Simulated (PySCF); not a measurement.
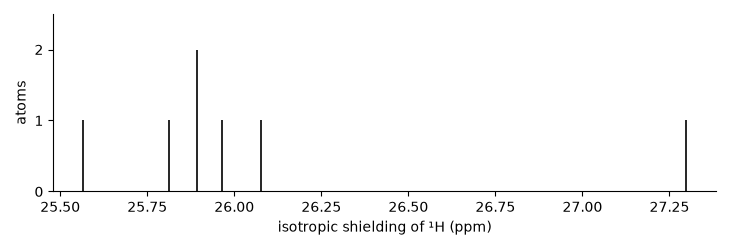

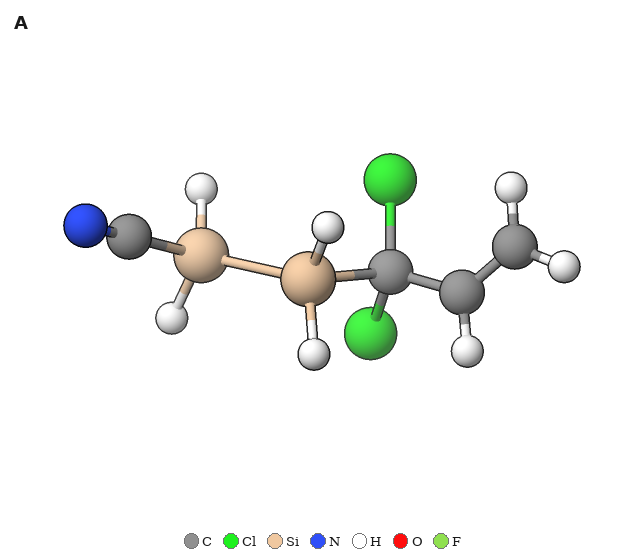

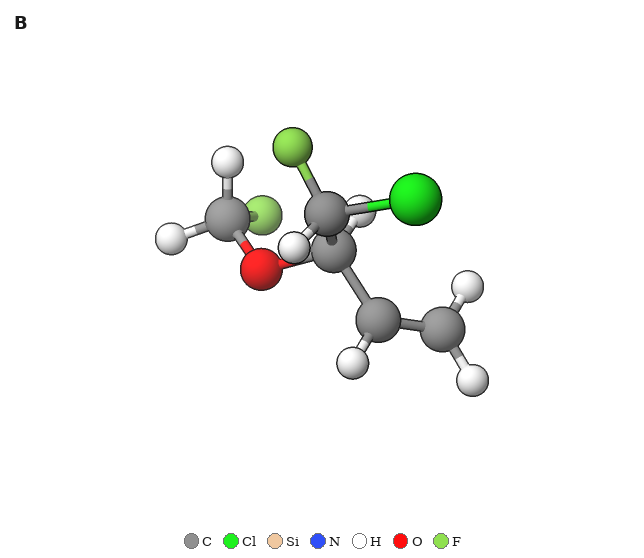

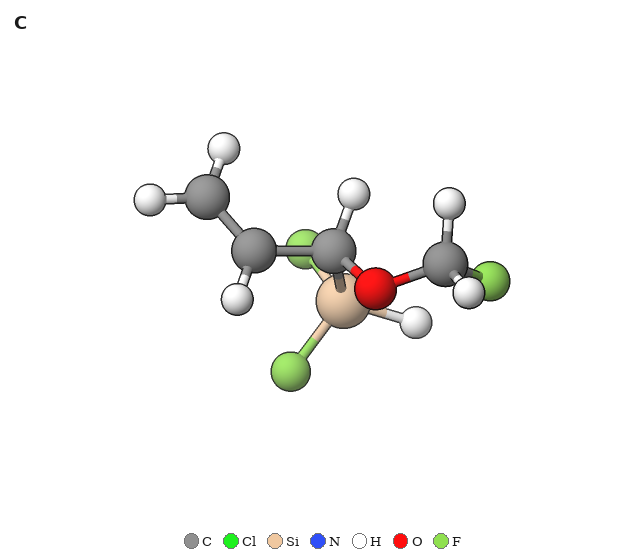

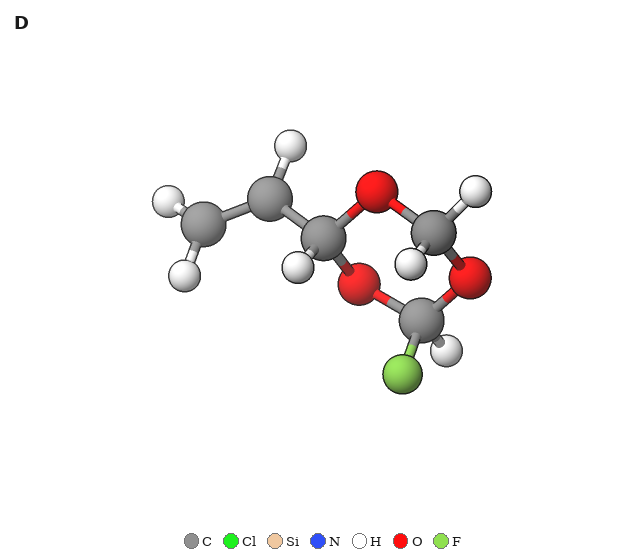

The sticks are computed shieldings of one of the molecules, for one fixed geometry (GFN2-xTB) with near-equal lines merged to their mean. Low shielding means a high chemical shift. Method: GIAO PBE0/pcSseg-1 NMR shielding, non-relativistic, gas phase (PySCF 2.14.0).

Which molecule gives this pattern?

Answer. B, `C=C[C@@H](OCF)[C@H](F)Cl`. Its 7 H atoms give lines at 25.57, 25.81, 25.89 (2 atoms), 25.96, 26.08, 27.30 ppm.

The geometry is semi-empirical. Around Si such bond lengths and angles can be off by a tenth of an ångström or more and by several degrees, and values that hang on the shape move with them.

Time and hardware: 4 timed runs behind this (PBE0/pcSseg-1 NMR shielding; inputs of 16 atoms) took 23 to 41 s of wall time each, on one thread of various AMD EPYC, Arm Neoverse and Intel Xeon processors. The hosts were shared, so the times are rough.
